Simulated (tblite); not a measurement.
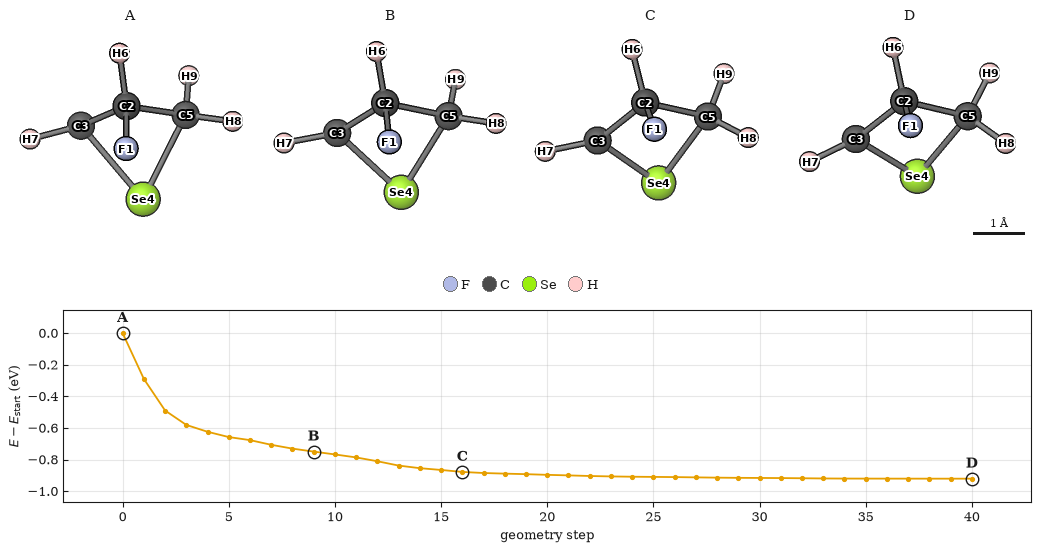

Frames of a relaxation of C₃H₄FSe (multiplicity 2), marked on the history of the run. The picture is a ball-and-stick view, seen from a free direction.

The calculation used GFN2-xTB geometry optimisation, gas phase in tblite. 

Question: What happens along the run?

Answer: Over 40 geometry steps the energy falls by 0.921 eV. Se4 moves most after the best rigid fit: 0.79 Å. By element the largest moves are Se 0.79 Å, H 0.52 Å, F 0.49 Å, C 0.36 Å. Some distances before and after: C3–Se4 1.940 → 1.865 Å, C2–C3 1.524 → 1.485 Å, F1–C2 1.358 → 1.392 Å, Se4–C5 1.954 → 1.981 Å. Among the angles between lasting bonds that change: C2–C3–H7 113.9° → 126.4°, C2–C3–Se4 86.9° → 98.3°, C3–C2–C5 87.5° → 97.4°. Among other motions, torsion angles change about C2–C5 by about 40°, Se4–C5 by about 35°. From step 0 to 9: Se4 moves most (0.30 Å), energy −0.750 eV. From step 9 to 16: Se4 moves most (0.34 Å), energy −0.129 eV. From step 16 to 40: H7 moves most (0.27 Å), energy −0.043 eV.

| step | E − E(0), eV |
| --- | --- |
| 0 | 0.0000 |
| 1 | -0.2899 |
| 2 | -0.4898 |
| 3 | -0.5810 |
| 4 | -0.6243 |
| 5 | -0.6578 |
| 6 | -0.6771 |
| 7 | -0.7067 |
| 8 | -0.7308 |
| 9 | -0.7497 |
| 10 | -0.7677 |
| 12 | -0.8107 |
| 13 | -0.8381 |
| 15 | -0.8658 |
| 16 | -0.8782 |
| 18 | -0.8890 |
| 19 | -0.8924 |
| 21 | -0.9001 |
| 23 | -0.9067 |
| 24 | -0.9086 |
| 26 | -0.9109 |
| 27 | -0.9127 |
| 29 | -0.9157 |
| 31 | -0.9171 |
| 32 | -0.9183 |
| 34 | -0.9203 |
| 35 | -0.9205 |
| 37 | -0.9208 |
| 38 | -0.9209 |
| 40 | -0.9209 |

Cost: the GFN2-xTB geometry optimisation behind this (9 atoms in its input) took 0.54 s of wall time on one thread of Intel Xeon at 2.5 GHz, with a peak memory of 0.18 GiB. The host was shared with other jobs, which can slow a run.
